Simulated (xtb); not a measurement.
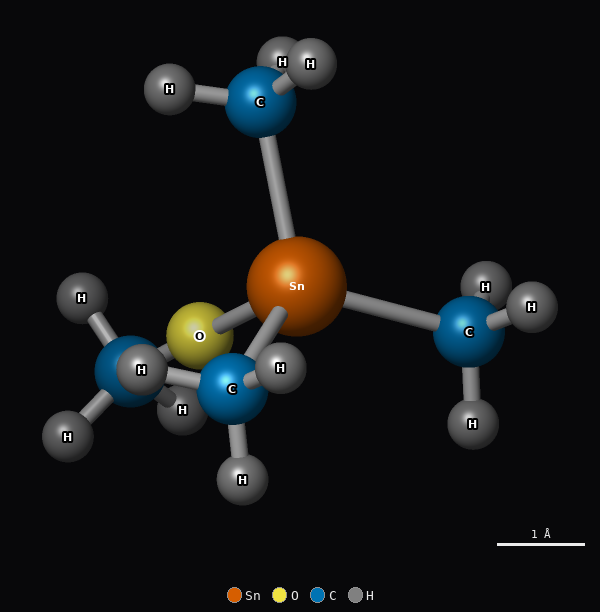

*The structure as given in the input (ball-and-stick view, seen at a tilt). Sticks mark near contacts.*

Bond lengths as drawn: C–H 1.08 to 1.10 Å, C–O 1.39 Å, C–Sn 2.18 Å and O–Sn 1.92 Å.

# C4H12OSn: calculation of the molecule and its ions

The run: calculation of the molecule and its ions of C4H12OSn (Sn(OMe)Me3). Method and program: GFN1-xTB (xtb 6.7.1).

The geometry was optimised with GFN1-xTB.

**Input file (geom.xyz)**
```
18

Sn    -0.058721    -0.108103    -0.538881
O      0.139381     0.269131     1.335372
C      0.289527     0.540459     2.690385
H      1.353753     0.612452     2.958723
H     -0.163978    -0.254616     3.300245
H     -0.194890     1.492116     2.953884
C      2.009917    -0.222251    -1.224570
H      2.500159     0.725132    -1.040692
H      2.027686    -0.440505    -2.284810
H      2.522932    -1.007069    -0.683690
C     -1.186787     1.618163    -1.252490
H     -1.368699     1.517184    -2.314921
H     -0.616766     2.519218    -1.065743
H     -2.130963     1.670628    -0.725761
C     -1.146601    -1.999731    -0.528825
H     -2.096067    -1.863468    -0.027241
H     -0.562606    -2.744491    -0.003520
H     -1.317278    -2.324259    -1.547444
```

Machine: 1 thread of Intel Xeon @ 2.50GHz (Skylake/Cascade Lake), 189 GiB of memory available, shared host.

Launch command:
```bash
xtb geom.xyz --acc 0.001 --gfn 1 --vipea --uhf 0 > out.txt 2> xtb.err
```

**Output**
```
* xtb version 6.7.1
   ID    Z sym.   atoms
    1   50 Sn     1
    2    8 O      2
    3    6 C      3, 7, 11, 15
    4    1 H      4-6, 8-10, 12-14, 16-18

           -------------------------------------------------
          |                Calculation Setup                |
           -------------------------------------------------

          program call               : xtb geom.xyz --acc 0.001 --gfn 1 --vipea --uhf 0
          coordinate file            : geom.xyz
          omp threads                :                     1

           -------------------------------------------------
          |                 G F N 1 - x T B                 |
           -------------------------------------------------

      * Hamiltonian:
        H0-scaling (s, p, d)           1.850000    2.250000    2.000000
        zeta-weighting                 0.000000
      * Dispersion:
        s8                             2.400000
        a1                             0.630000
        a2                             5.000000
        s9                             0.000000
      * Repulsion:
        kExp                           1.500000
        rExp                           1.000000
      * Coulomb:
        alpha                          2.000000
        third order                    atomic
        anisotropic                    false
      * Halogen bond correction:
        rad-scale                      1.300000
        damping                        0.440000

          ...................................................
          :                      SETUP                      :
          :.................................................:
          :  # basis functions                  54          :
          :  # atomic orbitals                  53          :
          :  # shells                           37          :
          :  # electrons                        38          :
          :  # halogen bonds                     0          :
          :  max. iterations                   250          :
          :  Hamiltonian                  GFN1-xTB          :
          :  restarted?                      false          :
          :  GBSA solvation                  false          :
          :  PC potential                    false          :
          :  electronic temp.          300.0000000     K    :
          :  accuracy                    0.0010000          :
          :  -> integral cutoff          0.5500000E+02      :
          :  -> integral neglect         0.1000000E-10      :
          :  -> SCF convergence          0.1000000E-08 Eh   :
          :  -> wf. convergence          0.2000000E-07 e    :
          :  Broyden damping             0.4000000          :
          :  net charge                          0          :
          :  unpaired electrons                  0          :
          ...................................................

 iter      E             dE          RMSdq      gap      omega  full diag
   1    -22.2937539 -0.222938E+02  0.705E+00    4.79       0.0  T
   2    -22.3256985 -0.319446E-01  0.428E+00    4.66       1.0  T
   3    -22.3262827 -0.584230E-03  0.645E-01    4.60       1.0  T
   4    -22.3278219 -0.153921E-02  0.106E-01    4.63       1.0  T
   5    -22.3279455 -0.123594E-03  0.341E-02    4.63       1.0  T
   6    -22.3279526 -0.706333E-05  0.953E-04    4.63      24.7  T
   7    -22.3279526 -0.338132E-08  0.433E-04    4.63      54.4  T
   8    -22.3279526 -0.118243E-08  0.809E-05    4.63     291.2  T
   9    -22.3279526 -0.193516E-10  0.330E-05    4.63     714.0  T
  10    -22.3279526 -0.802203E-11  0.877E-06    4.63    2686.1  T
  11    -22.3279526 -0.529354E-12  0.286E-06    4.63    8249.9  T
  12    -22.3279526 -0.532907E-13  0.350E-07    4.63   67294.6  T
  13    -22.3279526 -0.355271E-14  0.750E-09    4.63  100000.0  T
  14    -22.3279526 -0.177636E-13  0.630E-09    4.63  100000.0  T

   *** convergence criteria satisfied after 14 iterations ***

         #    Occupation            Energy/Eh            Energy/eV
      -------------------------------------------------------------
         1        2.0000           -0.9380016             -25.5243
       ...           ...                  ...                  ...
        13        2.0000           -0.5138946             -13.9838
        14        2.0000           -0.5138745             -13.9832
        15        2.0000           -0.5110004             -13.9050
        16        2.0000           -0.4508759             -12.2690
        17        2.0000           -0.4508681             -12.2687
        18        2.0000           -0.4222055             -11.4888
        19        2.0000           -0.4221905             -11.4884 (HOMO)
        20                         -0.2520096              -6.8575 (LUMO)
        21                         -0.1623341              -4.4173
        22                         -0.1511208              -4.1122
        23                         -0.1511156              -4.1121
        24                         -0.1237622              -3.3677
       ...                                ...                  ...
        53                          0.8071023              21.9624
      -------------------------------------------------------------
                  HL-Gap            0.1701809 Eh            4.6309 eV
             Fermi-level           -0.3371001 Eh           -9.1730 eV

 SCC (total)                   0 d,  0 h,  0 min,  0.065 sec
 SCC setup                      ...        0 min,  0.000 sec (  0.451%)
 Dispersion                     ...        0 min,  0.000 sec (  0.274%)
 classical contributions        ...        0 min,  0.000 sec (  0.107%)
 integral evaluation            ...        0 min,  0.013 sec ( 20.747%)
 iterations                     ...        0 min,  0.023 sec ( 35.001%)
 molecular gradient             ...        0 min,  0.028 sec ( 42.732%)
 printout                       ...        0 min,  0.000 sec (  0.628%)

         :::::::::::::::::::::::::::::::::::::::::::::::::::::
         ::                     SUMMARY                     ::
         :::::::::::::::::::::::::::::::::::::::::::::::::::::
         :: total energy             -22.103479583420 Eh    ::
         :: gradient norm              0.000034907671 Eh/a0 ::
         :: HOMO-LUMO gap              4.630858081549 eV    ::
         ::.................................................::
         :: SCC energy               -22.327952592820 Eh    ::
         :: -> electrostatic           0.047306738499 Eh    ::
         :: repulsion energy           0.230621800467 Eh    ::
         :: dispersion energy         -0.006148791067 Eh    ::
         :: halogen bond corr.         0.000000000000 Eh    ::
         :: add. restraining           0.000000000000 Eh    ::
         :: total charge               0.000000000000 e     ::
         :::::::::::::::::::::::::::::::::::::::::::::::::::::

           -------------------------------------------------
          |        vertical delta SCC IP calculation        |
           -------------------------------------------------

 iter      E             dE          RMSdq      gap      omega  full diag
   1    -21.8002481 -0.218002E+02  0.869E-01    4.63       0.0  T
   2    -21.8108987 -0.106506E-01  0.482E-01    4.71       1.0  T
   3    -21.8061508  0.474795E-02  0.476E-01    4.58       1.0  T
   4    -21.8125930 -0.644222E-02  0.275E-01    4.70       1.0  T
   5    -21.8134627 -0.869655E-03  0.107E-01    4.65       1.0  T
   6    -21.8124289  0.103375E-02  0.208E-01    4.65       1.0  T
   7    -21.8137287 -0.129982E-02  0.110E-02    4.66       2.1  T
   8    -21.8137302 -0.143424E-05  0.628E-03    4.67       3.8  T
   9    -21.8137308 -0.626541E-06  0.487E-03    4.67       4.8  T
  10    -21.8137314 -0.657468E-06  0.939E-04    4.67      25.1  T
  11    -21.8137315 -0.374529E-07  0.117E-04    4.67     202.3  T
  12    -21.8137315 -0.758089E-09  0.342E-05    4.67     689.2  T
  13    -21.8137315 -0.370228E-10  0.459E-06    4.67    5137.4  T
  14    -21.8137315 -0.433431E-12  0.755E-07    4.67   31216.5  T
  15    -21.8137315 -0.959233E-13  0.495E-07    4.67   47631.5  T
  16    -21.8137315  0.355271E-14  0.325E-08    4.67  100000.0  T
  17    -21.8137315 -0.390799E-13  0.628E-09    4.67  100000.0  T
     SCC iter.                  ...        0 min,  0.022 sec
     gradient                   ...        0 min,  0.030 sec
------------------------------------------------------------------------
empirical IP shift (eV):    4.8455
delta SCC IP (eV):    9.1472
------------------------------------------------------------------------
           -------------------------------------------------
          |        vertical delta SCC EA calculation        |
           -------------------------------------------------

 iter      E             dE          RMSdq      gap      omega  full diag
   1    -22.4489560 -0.224490E+02  0.160E+00    2.44       0.0  T
   2    -22.4787689 -0.298129E-01  0.679E-01    2.36       1.0  T
   3    -22.4823500 -0.358116E-02  0.431E-01    2.03       1.0  T
   4    -22.4826318 -0.281781E-03  0.115E-01    1.79       1.0  T
   5    -22.4826480 -0.161616E-04  0.504E-02    1.86       1.0  T
   6    -22.4826602 -0.121914E-04  0.864E-03    1.82       2.7  T
   7    -22.4826602 -0.449858E-07  0.446E-03    1.82       5.3  T
   8    -22.4826603 -0.671458E-07  0.501E-04    1.82      47.1  T
   9    -22.4826603 -0.773564E-09  0.329E-05    1.82     715.8  T
  10    -22.4826603 -0.838085E-11  0.127E-05    1.82    1860.5  T
  11    -22.4826603 -0.383693E-12  0.453E-06    1.82    5205.7  T
  12    -22.4826603 -0.319744E-13  0.102E-06    1.82   23221.8  T
  13    -22.4826603 -0.355271E-14  0.454E-08    1.82  100000.0  T
  14    -22.4826603 -0.426326E-13  0.602E-10    1.82  100000.0  T
     SCC iter.                  ...        0 min,  0.017 sec
     gradient                   ...        0 min,  0.026 sec
------------------------------------------------------------------------
empirical EA shift (eV):    4.8455
delta SCC EA (eV):   -0.6357
------------------------------------------------------------------------
           -------------------------------------------------
          |                Property Printout                |
           -------------------------------------------------

    * Orbital Energies and Occupations

         #    Occupation            Energy/Eh            Energy/eV
      -------------------------------------------------------------
         1        2.0000           -0.7399481             -20.1350
       ...           ...                  ...                  ...
         8        2.0000           -0.4011114             -10.9148
         9        2.0000           -0.3770765             -10.2608
        10        2.0000           -0.3278361              -8.9209
        11        2.0000           -0.3278121              -8.9202
        12        2.0000           -0.3270318              -8.8990
        13        2.0000           -0.3250496              -8.8450
        14        2.0000           -0.3250361              -8.8447
        15        2.0000           -0.3225358              -8.7766
        16        2.0000           -0.2860012              -7.7825
        17        2.0000           -0.2859978              -7.7824
        18        2.0000           -0.2323451              -6.3224
        19        2.0000           -0.2323323              -6.3221
        20        1.0000           -0.0579818              -1.5778 (HOMO)
        21                          0.0088561               0.2410 (LUMO)
        22                          0.0229451               0.6244
        23                          0.0333117               0.9065
        24                          0.0333163               0.9066
        25                          0.0757446               2.0611
        26                          0.0757486               2.0612
        27                          0.0860073               2.3404
        28                          0.0860430               2.3413
        29                          0.1081406               2.9427
        30                          0.1127443               3.0679
        31                          0.1128774               3.0715
       ...                                ...                  ...
        53                          0.9976596              27.1477
      -------------------------------------------------------------
                  HL-Gap            0.0668380 Eh            1.8188 eV
             Fermi-level           -0.0848599 Eh           -2.3092 eV

  Mulliken/CM5 charges         n(s)   n(p)   n(d)
     1Sn    0.33940  0.37591   1.926  1.515  0.220
     2O    -0.53816 -0.65314   1.659  4.879  0.000
     3C     0.19031  0.07344   0.956  2.854  0.000
     4H    -0.02337  0.03460   1.023  0.000  0.000
     5H    -0.02343  0.03455   1.023  0.000  0.000
     6H    -0.02346  0.03452   1.023  0.000  0.000
     7C    -0.24985 -0.40074   1.053  3.197  0.000
     8H    -0.01366  0.03914   1.014  0.000  0.000
     9H    -0.03013  0.02227   1.030  0.000  0.000
    10H    -0.01354  0.03927   1.014  0.000  0.000
    11C    -0.24972 -0.40060   1.053  3.197  0.000
    12H    -0.03017  0.02222   1.030  0.000  0.000
    13H    -0.01362  0.03919   1.014  0.000  0.000
    14H    -0.01353  0.03928   1.014  0.000  0.000
    15C    -0.24974 -0.40062   1.053  3.197  0.000
    16H    -0.01363  0.03918   1.014  0.000  0.000
    17H    -0.01352  0.03930   1.014  0.000  0.000
    18H    -0.03016  0.02223   1.030  0.000  0.000

Wiberg/Mayer (AO) data.
largest (>0.10) Wiberg bond orders for each atom

 ---------------------------------------------------------------------------
     #   Z sym  total        # sym  WBO       # sym  WBO       # sym  WBO
 ---------------------------------------------------------------------------
     1  50 Sn   2.735 --     2 O    0.921     7 C    0.589    15 C    0.589
                            11 C    0.589
     2   8 O    2.070 --     3 C    0.986     1 Sn   0.921
     3   6 C    3.957 --     2 O    0.986     4 H    0.980     5 H    0.980
                             6 H    0.980
     4   1 H    1.025 --     3 C    0.980
     5   1 H    1.025 --     3 C    0.980
     6   1 H    1.026 --     3 C    0.980
     7   6 C    3.864 --     9 H    0.997     8 H    0.996    10 H    0.995
                             1 Sn   0.589
     8   1 H    1.021 --     7 C    0.996
     9   1 H    1.038 --     7 C    0.997
    10   1 H    1.021 --     7 C    0.995
    11   6 C    3.864 --    12 H    0.997    13 H    0.996    14 H    0.995
                             1 Sn   0.589
    12   1 H    1.038 --    11 C    0.997
    13   1 H    1.021 --    11 C    0.996
    14   1 H    1.021 --    11 C    0.995
    15   6 C    3.864 --    18 H    0.997    16 H    0.996    17 H    0.995
                             1 Sn   0.589
    16   1 H    1.021 --    15 C    0.996
    17   1 H    1.021 --    15 C    0.995
    18   1 H    1.038 --    15 C    0.997
 ---------------------------------------------------------------------------

Topologies differ in total number of bonds
Writing topology from bond orders to xtbtopo.mol

 dipole moment from electron density (au)
     X       Y       Z
   0.0707   0.1210   0.6076  total (Debye):    1.585

           -------------------------------------------------
          | TOTAL ENERGY              -22.258187263228 Eh   |
          | GRADIENT NORM               0.102638783946 Eh/α |
          | HOMO-LUMO GAP               1.818753556205 eV   |
           -------------------------------------------------

------------------------------------------------------------------------
------------------------------------------------------------------------
 total:
 *  cpu-time:     0 d,  0 h,  0 min,  0.201 sec
 * ratio c/w:     0.944 speedup
 SCF:
 *  cpu-time:     0 d,  0 h,  0 min,  0.177 sec
 * ratio c/w:     0.937 speedup
```

**Standard error**
```
normal termination of xtb
```

**Summary**

- outcome: converged
- electrons treated: 38
- total energy: −22.103480 hartree
- dispersion energy: −0.006149 hartree
- basis functions: 54
- peak memory: 0.072 GiB
